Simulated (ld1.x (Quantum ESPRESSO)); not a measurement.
# Pseudopotential generation for Pb: ultrasoft, LDA (PZ), part 2 of 2

Task: generate the file, and judge it by its errors in other configurations, its logarithmic derivatives, its ghosts and its cutoff.

ld1.x (Quantum ESPRESSO) 7.5; LDA (PZ), scalar-relativistic. The steps go on from the part before.

### 3 Transferability test

The input, Pb.test.in:

```
 &input
   title='Pb', zed=82., rel=1, dft='PZ', iswitch=2,
   config='[Xe] 4f14 5d10 6s2 6p2'
 /
 &test
   file_pseudo='Pb.UPF', nconf=10,
   configts(1)='5p6 5d10 6s2 6p2',
   configts(2)='5p6 5d10 6s2 6p1',
   configts(3)='5p6 5d10 6s2 6p0',
   configts(4)='5p6 5d10 6s1 6p0',
   configts(5)='5p5 5d10 6s2 6p2',
   configts(6)='5p6 5d10 6s1 6p3',
   configts(7)='5p6 5d10 6s0 6p4',
   configts(8)='5p6 5d10 6s1 6p2',
   configts(9)='5p6 5d10 6s2 6p2', lsdts(9)=1,
   configts(10)='5p6 5d10 6s2 6p1', lsdts(10)=1
 /
```

Command:

```sh
$ ld1.x < Pb.test.in > Pb.test.out
```

Pb.test.out, the pseudopotential blocks, each with the warnings that came before it:

```text
     ---------------------- Testing the pseudopotential ----------------------

     Pb
     scalar relativistic calculation

     atomic number is 82.00   valence charge is 20.00
     dft =PZ   lsd =0 sic =0 latt =0  beta=0.20 tr2=1.0E-14
     mesh =1281 r(mesh) =  98.81810 xmin = -7.00 dx = 0.01250

     n l     nl             e AE (Ry)        e PS (Ry)    De AE-PS (Ry)
     2 1     5P   1( 6.00)       -6.31772       -6.44519        0.12747  !
     3 2     5D   1(10.00)       -1.56456       -1.67790        0.11334  !
     1 0     6S   1( 2.00)       -0.90579       -0.98931        0.08352  !
     3 1     6P   1( 2.00)       -0.27270       -0.24007       -0.03263  !

     eps = 9.9E-15  iter = 23

     Etot =  -41741.400205 Ry,  -20870.700103 Ha, -567920.681719 eV
     Etotps =  -330.560788 Ry,    -165.280394 Ha,   -4497.508635 eV

     Ekin =     117.520475 Ry,      58.760238 Ha,    1598.947521 eV
     Encl =    -676.105831 Ry,    -338.052915 Ha,   -9198.888451 eV
     Ehrt =     250.730022 Ry,     125.365011 Ha,    3411.355734 eV
     Ecxc =     -61.149992 Ry,     -30.574996 Ha,    -831.988021 eV
     (Ecc =     -27.795401 Ry,     -13.897700 Ha,    -378.175694 eV)
     Epseu=      38.444538 Ry,      19.222269 Ha,     523.064583 eV

     ---------------------- End of pseudopotential test ----------------------

     ---------------------- Testing the pseudopotential ----------------------

     Pb
     [...]
     n l     nl             e AE (Ry)        e PS (Ry)    De AE-PS (Ry)
     2 1     5P   1( 6.00)       -6.88919       -6.95906        0.06987  !
     3 2     5D   1(10.00)       -2.13330       -2.19194        0.05864  !
     1 0     6S   1( 2.00)       -1.43999       -1.48224        0.04225  !
     3 1     6P   1( 1.00)       -0.74626       -0.66183       -0.08443  !

     eps = 1.1E-15  iter = 20

     Etot =  -41740.898017 Ry,  -20870.449008 Ha, -567913.849094 eV
     Etotps =  -330.116157 Ry,    -165.058079 Ha,   -4491.459127 eV
     dEtot_ae =       0.502189 Ry
     dEtot_ps =       0.444631 Ry,   Delta E=       0.057558 Ry

     [...]
     ---------------------- End of pseudopotential test ----------------------

     ---------------------- Testing the pseudopotential ----------------------

     Pb
     [...]
     n l     nl             e AE (Ry)        e PS (Ry)    De AE-PS (Ry)
     2 1     5P   1( 6.00)       -7.56011       -7.56884        0.00874  !
     3 2     5D   1(10.00)       -2.79799       -2.79941        0.00142
     1 0     6S   1( 2.00)       -2.04893       -2.04983        0.00090
     3 1     6P   1( 0.00)       -1.28584       -1.13857       -0.14727  !

     eps = 8.3E-15  iter = 12

     Etot =  -41739.886521 Ry,  -20869.943261 Ha, -567900.086994 eV
     Etotps =  -329.218735 Ry,    -164.609368 Ha,   -4479.249082 eV
     dEtot_ae =       1.513684 Ry
     dEtot_ps =       1.342052 Ry,   Delta E=       0.171632 Ry

     [...]
     ---------------------- End of pseudopotential test ----------------------

     Warning: n=3, l=1 expected 1 nodes, found 2
     ---------------------- Testing the pseudopotential ----------------------

     Pb
     [...]
     n l     nl             e AE (Ry)        e PS (Ry)    De AE-PS (Ry)
     2 1     5P   1( 6.00)       -8.43376       -8.43989        0.00614  !
     3 2     5D   1(10.00)       -3.65181       -3.65240        0.00059
     1 0     6S   1( 1.00)       -2.79170       -2.79319        0.00150
     3 1     6P   1( 0.00)       -1.94238       -1.79275       -0.14962  !

     eps = 8.9E-15  iter = 12

     Etot =  -41737.470051 Ry,  -20868.735026 Ha, -567867.209247 eV
     Etotps =  -326.800211 Ry,    -163.400105 Ha,   -4446.343379 eV
     dEtot_ae =       3.930154 Ry
     dEtot_ps =       3.760577 Ry,   Delta E=       0.169577 Ry

     [...]
     ---------------------- End of pseudopotential test ----------------------

     ---------------------- Testing the pseudopotential ----------------------

     Pb
     [...]
     n l     nl             e AE (Ry)        e PS (Ry)    De AE-PS (Ry)
     2 1     5P   1( 5.00)       -7.40838       -7.46493        0.05655  !
     3 2     5D   1(10.00)       -2.54455       -2.60305        0.05850  !
     1 0     6S   1( 2.00)       -1.62203       -1.67365        0.05162  !
     3 1     6P   1( 2.00)       -0.85548       -0.75892       -0.09656  !

     eps = 2.9E-15  iter = 15

     Etot =  -41734.557739 Ry,  -20867.278869 Ha, -567827.585217 eV
     Etotps =  -323.605028 Ry,    -161.802514 Ha,   -4402.870705 eV
     dEtot_ae =       6.842467 Ry
     dEtot_ps =       6.955760 Ry,   Delta E=      -0.113293 Ry

     [...]
     ---------------------- End of pseudopotential test ----------------------

     ---------------------- Testing the pseudopotential ----------------------

     Pb
     [...]
     n l     nl             e AE (Ry)        e PS (Ry)    De AE-PS (Ry)
     2 1     5P   1( 6.00)       -6.44995       -6.62223        0.17228  !
     3 2     5D   1(10.00)       -1.68845       -1.84542        0.15697  !
     1 0     6S   1( 1.00)       -0.98777       -1.10232        0.11455  !
     3 1     6P   1( 3.00)       -0.32444       -0.29719       -0.02725  !

     eps = 9.7E-15  iter = 21

     Etot =  -41740.751868 Ry,  -20870.375934 Ha, -567911.860637 eV
     Etotps =  -329.783039 Ry,    -164.891520 Ha,   -4486.926832 eV
     dEtot_ae =       0.648338 Ry
     dEtot_ps =       0.777748 Ry,   Delta E=      -0.129411 Ry

     [...]
     ---------------------- End of pseudopotential test ----------------------

     ---------------------- Testing the pseudopotential ----------------------

     Pb
     [...]
     n l     nl             e AE (Ry)        e PS (Ry)    De AE-PS (Ry)
     2 1     5P   1( 6.00)       -6.57347       -6.77875        0.20528  !
     3 2     5D   1(10.00)       -1.80342       -1.99537        0.19195  !
     1 0     6S   1( 0.00)       -1.06199       -1.20266        0.14067  !
     3 1     6P   1( 4.00)       -0.37114       -0.34812       -0.02302  !

     eps = 3.1E-15  iter = 22

     Etot =  -41740.074689 Ry,  -20870.037344 Ha, -567902.647145 eV
     Etotps =  -328.952743 Ry,    -164.476371 Ha,   -4475.630072 eV
     dEtot_ae =       1.325517 Ry
     dEtot_ps =       1.608045 Ry,   Delta E=      -0.282528 Ry

     [...]
     ---------------------- End of pseudopotential test ----------------------

     ---------------------- Testing the pseudopotential ----------------------

     Pb
     [...]
     n l     nl             e AE (Ry)        e PS (Ry)    De AE-PS (Ry)
     2 1     5P   1( 6.00)       -7.02386       -7.14057        0.11671  !
     3 2     5D   1(10.00)       -2.25919       -2.36468        0.10549  !
     1 0     6S   1( 1.00)       -1.52510       -1.60234        0.07724  !
     3 1     6P   1( 2.00)       -0.80767       -0.73558       -0.07209  !

     eps = 9.1E-15  iter = 14

     Etot =  -41740.192550 Ry,  -20870.096275 Ha, -567904.250727 eV
     Etotps =  -329.272341 Ry,    -164.636170 Ha,   -4479.978420 eV
     dEtot_ae =       1.207656 Ry
     dEtot_ps =       1.288447 Ry,   Delta E=      -0.080791 Ry

     [...]
     ---------------------- End of pseudopotential test ----------------------

     ---------------------- Testing the pseudopotential ----------------------

     Pb
     [...]
     n l     nl             e AE (Ry)        e PS (Ry)    De AE-PS (Ry)
     2 1     5P   1( 3.00)       -6.31140       -6.43689        0.12549  !
     3 2     5D   1( 5.00)       -1.56317       -1.67305        0.10988  !
     1 0     6S   1( 1.00)       -0.92567       -1.00343        0.07775  !
     3 1     6P   1( 2.00)       -0.29718       -0.26346       -0.03372  !
     2 1     5P   2( 3.00)       -6.30733       -6.43528        0.12795  !
     3 2     5D   2( 5.00)       -1.54940       -1.66435        0.11495  !
     1 0     6S   2( 1.00)       -0.86730       -0.95452        0.08723  !
     3 1     6P   2( 0.00)       -0.22769       -0.19170       -0.03599  !

     eps = 4.6E-16  iter = 19

     Etot =  -41741.433433 Ry,  -20870.716717 Ha, -567921.133808 eV
     Etotps =  -330.594202 Ry,    -165.297101 Ha,   -4497.963256 eV
     dEtot_ae =      -0.033228 Ry
     dEtot_ps =      -0.033414 Ry,   Delta E=       0.000186 Ry

     [...]
     ---------------------- End of pseudopotential test ----------------------

     ---------------------- Testing the pseudopotential ----------------------

     Pb
     [...]
     n l     nl             e AE (Ry)        e PS (Ry)    De AE-PS (Ry)
     2 1     5P   1( 3.00)       -6.88886       -6.95813        0.06927  !
     3 2     5D   1( 5.00)       -2.13603       -2.19317        0.05714  !
     1 0     6S   1( 1.00)       -1.45567       -1.49527        0.03960  !
     3 1     6P   1( 1.00)       -0.76493       -0.68084       -0.08410  !
     2 1     5P   2( 3.00)       -6.88617       -6.95684        0.07067  !
     3 2     5D   2( 5.00)       -2.12724       -2.18734        0.06011  !
     1 0     6S   2( 1.00)       -1.41968       -1.46422        0.04454  !
     3 1     6P   2( 0.00)       -0.72144       -0.63455       -0.08689  !

     eps = 9.0E-15  iter = 17

     Etot =  -41740.908686 Ry,  -20870.454343 Ha, -567913.994251 eV
     Etotps =  -330.127328 Ry,    -165.063664 Ha,   -4491.611122 eV
     dEtot_ae =       0.491520 Ry
     dEtot_ps =       0.433459 Ry,   Delta E=       0.058061 Ry

     [...]
     ---------------------- End of pseudopotential test ----------------------
```

Excitation and ionisation energies from 5p6 5d10 6s2 6p2, with the error of the potential. Spin-polarised rows fill open shells by Hund's rule and count from the unpolarised reference. A star marks tests that logged a warning.

| valence configuration | charge | ΔE all-electron (eV) | error AE − PS (meV) |
| --- | --- | --- | --- |
| 5p6 5d10 6s2 6p1 | +1 | 6.833 | +783 |
| 5p6 5d10 6s2 6p0 | +2 | 20.595 | +2335 |
| 5p6 5d10 6s1 6p0 * | +3 | 53.472 | +2307 |
| 5p5 5d10 6s2 6p2 | +1 | 93.097 | -1541 |
| 5p6 5d10 6s1 6p3 | 0 | 8.821 | -1761 |
| 5p6 5d10 6s0 6p4 | 0 | 18.035 | -3844 |
| 5p6 5d10 6s1 6p2 | +1 | 16.431 | -1099 |
| 5p6 5d10 6s2 6p2 (spin-polarised) | 0 | -0.452 | +2.5 |
| 5p6 5d10 6s2 6p1 (spin-polarised) | +1 | 6.687 | +790 |

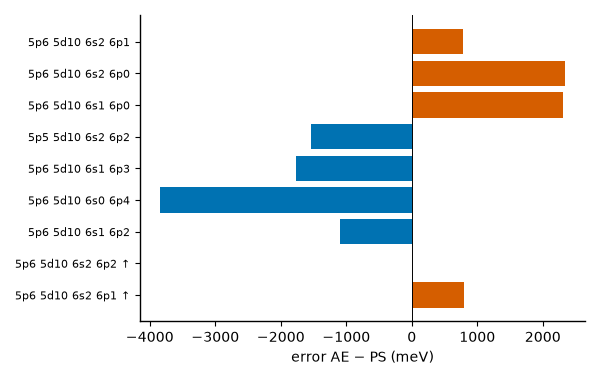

Error of the potential in each test configuration; ↑ marks spin-polarised tests.

### 4 Logarithmic derivatives

Taken from the files of the generation run. The phase is arctan(r·u′/u) with u = r·R, unwrapped, with energies in Ry. A pole is an energy at which the radial function vanishes at the test radius. The pseudo phase is shifted by a multiple of π to meet the all-electron one at the reference energy. Levels narrower than the energy grid can be missing from the poles. Left out: p, where the overlap operator is not positive , so their phases aren't trusted. The last column is the largest difference on the grid between −1 and +1 Ry.

| channel | radius (bohr) | reference (Ry) | poles AE | poles PS | window around the reference with phases within 0.05 rad (Ry) | largest difference near zero (rad) |
| --- | --- | --- | --- | --- | --- | --- |
| s | 1.99 | -0.91 | 3.90 | 3.78 | not even at the reference energy | 0.142 |
| d | 1.99 | -1.56 | -0.77 | -0.89 | not even at the reference energy | 0.026 |

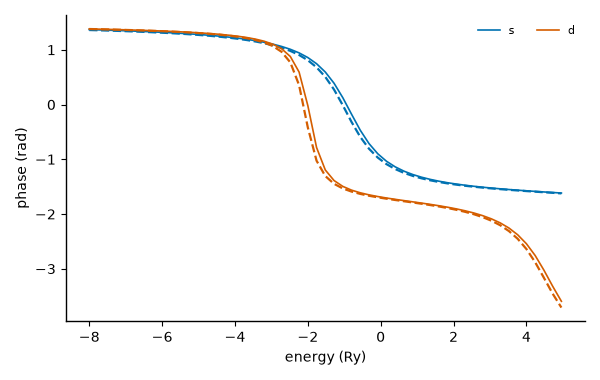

All-electron (solid) and pseudo (dashed) phases against energy.

### 5 Cutoff and ghost test in a Bessel basis

This step uses the generator's waves and projectors in a separate script. Basis: spherical Bessel functions vanishing at 20 bohr, q² up to the cutoff; potential fixed at the reference.

Even at 400 Ry an occupied level stays 96 mRy from its reference, so no cutoffs are read; the levels have long settled, so the basis size isn't the cause: the level found isn't the valence state, or the test fails for this file. The basis also finds an s level at -28.58 Ry, below the valence levels, which may be a ghost. The overlap operator is not positive in p (lowest eigenvalue -0.083), so the test is not defined there. The ghost test is not conclusive.

### 6 What came out

This closing draws on all 2 parts.

```
                                                quantity                            value
                                                 cutoffs                   not determined
                                            bound ghosts                   not determined
                       largest miss of a reference level                    1734 meV (5p)
         largest test error (AE − PS), unpolarised tests  -3844 meV, for 5p6 5d10 6s0 6p4
largest phase difference near zero energy, channels read                        0.142 rad
         lowest eigenvalue of the overlap (Bessel basis)                       -0.083 (p)
```

The overlap operator is not positive definite in p, so a plane-wave run would break down once the basis is large enough. Already in the reference configuration the 5p level is off by 1734 meV. By total energies transferability is poor: the largest error is 3844 meV on 18.0 eV, for 5p6 5d10 6s0 6p4. Even at 400 Ry an occupied level stays 96 mRy from its reference, so no cutoffs are read; the levels have long settled, so the basis size isn't the cause: the level found isn't the valence state, or the test fails for this file. The basis also finds an s level at -28.58 Ry, below the valence levels, which may be a ghost. Ghosts could not be judged. Of the channels read, s scatters worst near zero energy, by up to 0.14 rad. These are tests on the free atom; a crystal test is still owed.

Cost: the calculation behind this took 3.8 s on one thread (processor not recorded).
